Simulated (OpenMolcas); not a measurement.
## Run report: S2F2, single-point calculation (part 1 of 2)

System: S2F2 (Thio-thionyl fluoride), SMILES FS(F)=S.
Method: CCSD(T)/STO-3G, RHF (OpenMolcas 26.06).

The run did not end well. The geometry comes from this level: PBE0-D4/def2-TZVP.

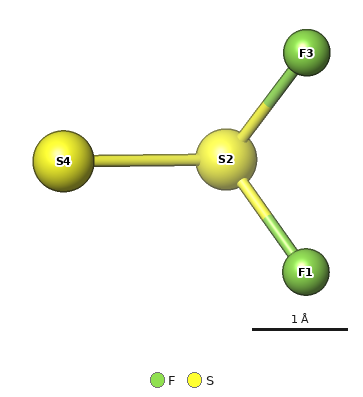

Figure 1. The structure as given in the input (ball-and-stick view, seen at a tilt; atoms are numbered from 1 in the order of the input). Bond lengths as drawn: F–S 1.61 Å and S–S 1.86 Å.

Input file
```
* F2S2 CCSD(T)

&GATEWAY
 BasLib=$CurrDir
 Coord=coord.xyz
 Basis=STO-3G
 Group=NoSym

&SEWARD

&SCF
 Thresholds=1e-10 1e-07 1e-07 1e-05
 PrOrbitals=1 1

&RASSCF
 FileOrb=$Project.ScfOrb
 Spin=1
 Nactel=0 0 0
 Inactive=25
 Ras2=0
 OutOrbitals=Canonical
 OrbListing=Nothing

&MOTRA
 JobIph
 Frozen=12

&CCSDT
 CCT
 Triples=2
 Iterations=80
 Accuracy=1e-08
 Extrapolation=5 4
```

File coord.xyz
```
4

F      0.734930     0.336790     1.199050
S     -0.480890    -0.090070     0.240730
F      0.313460    -1.382440    -0.286190
S     -0.567510     1.135710    -1.153590
```

Machine: 1 thread of Arm Neoverse V2, 24 GiB of memory available, shared host.

Launched with:
```bash
export MOLCAS_MEM=1860
pymolcas run.input > run.log
```

The program's output
```
--- Start Module: gateway ---

                                              &GATEWAY

                       available to each process: 1.9 GB of memory, 1 thread

 Basis Set     1 Label: F.STO-3G
 Basis set is read from library:.
 basistype.tbl is not found

 Basis Set     2 Label: S.STO-3G
 Basis set is read from library:.
 basistype.tbl is not found

 Basis Set     3 Label: F.STO-3G
 Basis set is read from library:.
 basistype.tbl is not found

 Basis Set     4 Label: S.STO-3G
 Basis set is read from library:.
 basistype.tbl is not found

++    Symmetry information:
      ---------------------

                    Character Table for C1

                             E
                    a        1  x, y, xy, Rz, z, xz, Ry, yz, Rx, I
--

++    Basis set information:
      ----------------------

      Basis set label: F.STO-3G.........

      Electronic valence basis set:
      ------------------
      Associated Effective Charge   9.000000 au
      Associated Actual Charge      9.000000 au
      Nuclear Model: Point charge

      Shell  nPrim  nBasis  Cartesian Spherical Contaminant
         s       6       2        X
         p       3       1        X

      Basis set label: S.STO-3G.........

      Electronic valence basis set:
      ------------------
      Associated Effective Charge  16.000000 au
      Associated Actual Charge     16.000000 au
      Nuclear Model: Point charge

      Shell  nPrim  nBasis  Cartesian Spherical Contaminant
         s       9       3        X
         p       6       2        X

      Basis set label: F.STO-3G.........

      Electronic valence basis set:
      ------------------
      Associated Effective Charge   9.000000 au
      Associated Actual Charge      9.000000 au
      Nuclear Model: Point charge

      Shell  nPrim  nBasis  Cartesian Spherical Contaminant
         s       6       2        X
         p       3       1        X

      Basis set label: S.STO-3G.........

      Electronic valence basis set:
      ------------------
      Associated Effective Charge  16.000000 au
      Associated Actual Charge     16.000000 au
      Nuclear Model: Point charge

      Shell  nPrim  nBasis  Cartesian Spherical Contaminant
         s       9       3        X
         p       6       2        X
--

++    Molecular structure info:
      -------------------------

                    ************************************************
                    **** Cartesian Coordinates / bohr, angstrom ****
                    ************************************************

     Center  Label                x              y              z                     x              y              z
        1      F1               1.388816       0.636441       2.265876              0.734930       0.336790       1.199050
        2      S2              -0.908750      -0.170208       0.454914             -0.480890      -0.090070       0.240730
        3      F3               0.592354      -2.612433      -0.540821              0.313460      -1.382440      -0.286190
        4      S4              -1.072438       2.146181      -2.179969             -0.567510       1.135710      -1.153590

                    ***************************************
                    *    InterNuclear Distances / bohr    *
                    ***************************************

               1 F1            2 S2            3 F3            4 S4
    1 F1       0.000000
    2 S2       3.034647        0.000000
    3 F3       4.366587        3.034677        0.000000
    4 S4       5.301191        3.512130        5.301202        0.000000

                    *******************************************
                    *    InterNuclear Distances / angstrom    *
                    *******************************************

               1 F1            2 S2            3 F3            4 S4
    1 F1       0.000000
    2 S2       1.605866        0.000000
    3 F3       2.310698        1.605882        0.000000
    4 S4       2.805270        1.858539        2.805275        0.000000
--

            Nuclear Potential Energy            240.67104165 au

--- Stop Module: gateway /rc=_RC_ALL_IS_WELL_ ---

--- Start Module: seward ---

                                              &SEWARD

                       available to each process: 1.9 GB of memory, 1 thread

               SEWARD will generate:
                  Multipole Moment integrals up to order  2
                  Kinetic Energy integrals
                  Nuclear Attraction integrals (point charge)
                  One-Electron Hamiltonian integrals
                  Velocity integrals
                  Orbital angular momentum around ( -0.2521   0.2515  -0.2195 )
                  Velocity quadrupole around ( -0.2521   0.2515  -0.2195 )
                  Two-Electron Repulsion integrals

                   Integrals are discarded if absolute value <: 1.00E-14
                   Integral cutoff threshold is set to       <: 1.00E-16

            Nuclear Potential Energy            240.67104165 au

      Basis set specifications :
      Symmetry species         a
      Basis functions           28

--- Stop Module: seward /rc=_RC_ALL_IS_WELL_ ---

--- Start Module: scf ---

                                                &SCF

                       available to each process: 1.9 GB of memory, 1 thread

++    Input section:
      --------------

      Header of the integral files:

      Cartesian coordinates in angstrom:
      -----------------------------------------------------
      No.  Label        X            Y            Z
      -----------------------------------------------------
       1   F1         0.73493000   0.33679000   1.19905000
       2   S2        -0.48089000  -0.09007000   0.24073000
       3   F3         0.31346000  -1.38244000  -0.28619000
       4   S4        -0.56751000   1.13571000  -1.15359000
      -----------------------------------------------------
      Nuclear repulsion energy =  240.67104165
--

++    Orbital specifications:
      -----------------------

      Symmetry species               1
                                     a
      Frozen orbitals                0
      Occupied orbitals             25
      Secondary orbitals             3
      Deleted orbitals               0
      Total number of orbitals      28
      Number of basis functions     28
--

      Molecular charge                           0.000

++    Optimization specifications:
      ----------------------------

      SCF Algorithm: Conventional
      Minimized density differences are used
      Number of density matrices in core                 5
      Maximum number of NDDO SCF iterations            400
      Maximum number of HF SCF iterations              400
      Threshold for SCF energy change             1.00E-10
      Threshold for density matrix                1.00E-07
      Threshold for Fock matrix                   1.00E-07
      Threshold for linear dependence             1.00E-09
      Threshold at which DIIS is turned on        1.50E-01
      Maximum depth in the DIIS procedure                5
      Maximum depth in the BFGS Hessian update          30
      Threshold at which QNR/C2DIIS is turned on  7.50E-02
      Threshold for Norm(delta) (QNR/C2DIIS)      1.00E-05
      All orbitals punched on: SCFORB
--

      Input vectors read from INPORB
      Orbital file label: *Guess orbitals

++ Convergence information
                                   SCF        iterations: Energy and convergence statistics

Iter     Tot. SCF        One-elec.       Two-elec.     Energy      Max Dij or  Max Fij      DNorm      TNorm      AccCon     Time
         Energy          Energy          Energy        Change      Delta Norm                                                in Sec.
   1  -981.755603224 -1847.942459417   625.515814539   0.00E+00    5.78E-01*   2.29E-01*    1.15E+01   1.40E+02   None         0.
   2  -982.208157489 -1849.816387610   626.937188468  -4.53E-01*   1.36E-01*   5.80E-02*    2.78E+00   1.41E+02   EDIIS        0.
   3  -982.231187725 -1849.170266791   626.268037413  -2.30E-02*   5.38E-02*   2.06E-02*    5.92E-01   1.41E+02   c2DIIS       0.
   4  -982.234155779 -1849.360793886   626.455596453  -2.97E-03*   1.80E-02*   6.04E-03*    1.60E-01   1.41E+02   QNRc2DIIS    0.
   5  -982.234723564 -1849.321200331   626.415435114  -5.68E-04*   1.45E-02*   4.11E-03*    3.48E-02   1.41E+02   QNRc2DIIS    0.
   6  -982.234878562 -1849.340582346   626.434662130  -1.55E-04*   1.21E-03*   4.88E-04*    1.34E-02   1.41E+02   QNRc2DIIS    0.
   7  -982.234881455 -1849.336582873   626.430659764  -2.89E-06*   9.43E-04*   1.44E-04*    1.60E-03   1.41E+02   QNRc2DIIS    0.
   8  -982.234882138 -1849.336256331   626.430332540  -6.83E-07*   6.51E-05*   2.53E-05*    4.34E-04   1.41E+02   QNRc2DIIS    0.
   9  -982.234882146 -1849.336498698   626.430574898  -7.76E-09*   3.33E-05*   9.42E-06*    7.39E-05   1.41E+02   QNRc2DIIS    0.
  10  -982.234882147 -1849.336522836   626.430599036  -1.31E-09*   8.13E-06    2.56E-06*    4.32E-05   1.41E+02   QNRc2DIIS    0.
  11  -982.234882147 -1849.336501853   626.430578052  -8.64E-11    2.72E-06    5.49E-07*    3.73E-04   1.41E+02   QNRc2DIIS    0.
  12  -982.234882147 -1849.336499644   626.430575843  -7.28E-12    7.08E-07    1.56E-07*    7.76E-03   1.41E+02   QNRc2DIIS    0.
  13  -982.234882147 -1849.336500595   626.430576794   2.27E-13*   1.18E-07    3.59E-08     1.55E-03   1.41E+02   QNRc2DIIS    0.
  14  -982.234882147 -1849.336500667   626.430576866  -4.55E-13    4.33E-08    1.34E-08     1.34E-03   1.41E+02   QNRc2DIIS    0.

       Convergence after  14 Iterations
--

 *****************************************************************************************************************************
 *                                             SCF/KS-DFT Program, Final results                                             *
 *                                                       Final Results                                                       *
 *****************************************************************************************************************************

::    Total SCF energy                               -982.2348821475
      One-electron energy                           -1849.3365006669
      Two-electron energy                             626.4305768661
      Nuclear repulsion energy                        240.6710416533
      Kinetic energy (interpolated)                   971.6476178718
      Virial theorem                                    1.0108961974
      Total spin, S(S+1)                                0.0000000000
      Total spin, S                                     0.0000000000
      Max non-diagonal density matrix element           0.0000000736
      Max non-diagonal Fock matrix element              0.0000000106

      All orbitals with orbital energies smaller than  E(LUMO)+0.5 are printed

++    Molecular orbitals:
      -------------------

      Title: SCF orbitals

      Molecular orbitals for symmetry species 1: a

          Orbital            1         2         3         4         5         6         7         8         9        10
          Energy          -91.0686  -90.5799  -25.9697  -25.9695   -8.9440   -8.5144   -6.5763   -6.5749   -6.5711   -6.1478
          Occ. No.          2.0000    2.0000    2.0000    2.0000    2.0000    2.0000    2.0000    2.0000    2.0000    2.0000

          Orbital           11        12        13        14        15        16        17        18        19        20
          Energy           -6.1403   -6.1395   -1.5832   -1.5223   -1.0299   -0.7656   -0.6234   -0.6222   -0.5730   -0.5405
          Occ. No.          2.0000    2.0000    2.0000    2.0000    2.0000    2.0000    2.0000    2.0000    2.0000    2.0000

          Orbital           21        22        23        24        25        26        27        28
          Energy           -0.5025   -0.4766   -0.3715   -0.2232   -0.2077    0.2804    0.3689    0.4447
          Occ. No.          2.0000    2.0000    2.0000    2.0000    2.0000    0.0000    0.0000    0.0000

--

++    Molecular charges:
      ------------------

      Mulliken charges per centre and basis function type
      ---------------------------------------------------

                F1      S2      F3      S4
      1s       3.9747  5.7733  3.9747  5.9567
      2px      1.5596  3.2515  1.7938  3.9092
      2pz      1.7282  3.2385  1.9084  3.1472
      2py      1.9295  3.0621  1.5152  3.2776
      Total    9.1920 15.3253  9.1920 16.2906

      N-E     -0.1920  0.6747 -0.1920 -0.2906

      Total electronic charge=   50.000000

      Total            charge=   -0.000000
--

++    Molecular properties:
      ---------------------

      Charge (e):
                      =   -0.0000
      Dipole Moment (debye):
      Origin of the operator (angstrom)=   -0.1334    0.1331   -0.1162
                   X= -4.1537E-01               Y= -1.5604E+00               Z=  1.9241E+00           Total=  2.5119E+00
      Quadrupole Moment (debye*angstrom):
      Origin of the operator (angstrom)=   -0.1334    0.1331   -0.1162
                  XX= -3.0906E+01              XY=  1.1087E+00              XZ= -1.2861E+00              YY= -3.2421E+01
                  YZ=  1.4282E+00              ZZ= -3.2204E+01
      In traceless form (debye*angstrom)
                  XX=  1.4067E+00              XY=  1.6630E+00              XZ= -1.9292E+00              YY= -8.6641E-01
                  YZ=  2.1423E+00              ZZ= -5.4028E-01
--

--- Stop Module: scf /rc=_RC_ALL_IS_WELL_ ---

--- Start Module: rasscf ---

                                              &RASSCF

                       available to each process: 1.9 GB of memory, 1 thread

      Header of the ONEINT file:
      --------------------------

      OrdInt status: non-squared

      Cartesian coordinates in angstrom:
      -----------------------------------------------------
      No.  Label        X            Y            Z
      -----------------------------------------------------
       1   F1         0.73493000   0.33679000   1.19905000
       2   S2        -0.48089000  -0.09007000   0.24073000
       3   F3         0.31346000  -1.38244000  -0.28619000
       4   S4        -0.56751000   1.13571000  -1.15359000
      -----------------------------------------------------
      Nuclear repulsion energy =  240.67104165

++    Wave function specifications:
      -----------------------------
```

Time and hardware: the OpenMolcas run behind this (4 atoms in its input) lasted 2.4 s of wall time on one thread of Arm Neoverse V2. The machine was shared with other jobs.
